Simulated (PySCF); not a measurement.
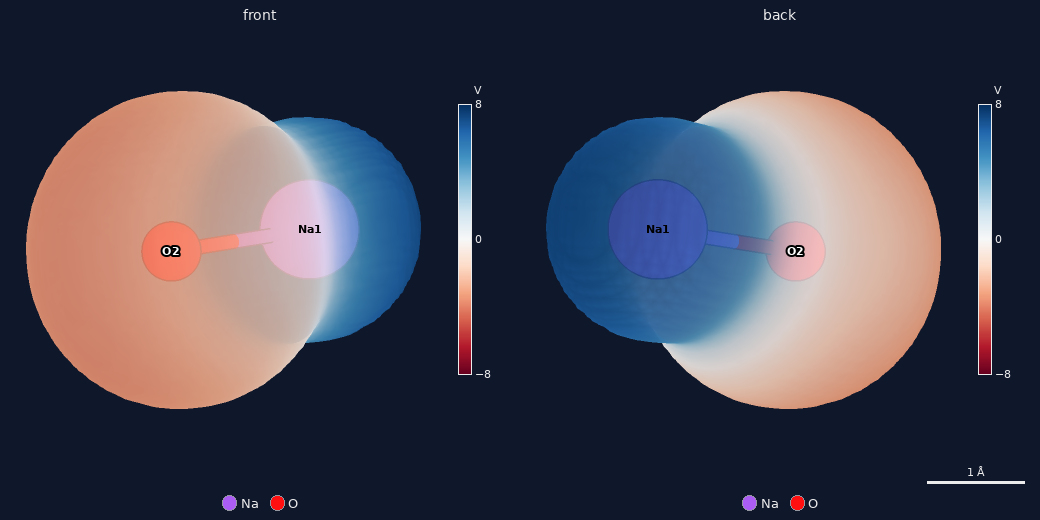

Figure 1: NaO (doublet). The electrostatic potential painted on the density surface at 0.004 e/bohr³, seen from the front and from behind; red is negative and blue positive.

Theory: PBE0/aug-cc-pVDZ(-PP), non-relativistic Hamiltonian with scalar-relativistic core potentials where named, at a bond length of 2.065 Å (PySCF 2.14.0).

```xyz
2

Na    0.0000    0.0000   -0.8472
O     0.0000    0.0000    1.2178
```

**Where is the surface potential most negative and most positive?**

The most negative region (about −3.8 V, or −88 kcal/mol for a unit charge) lies over O2, the most positive (about +7.4 V, or +171 kcal/mol for a unit charge) over Na1. O2 is a likely acceptor of a hydrogen bond.
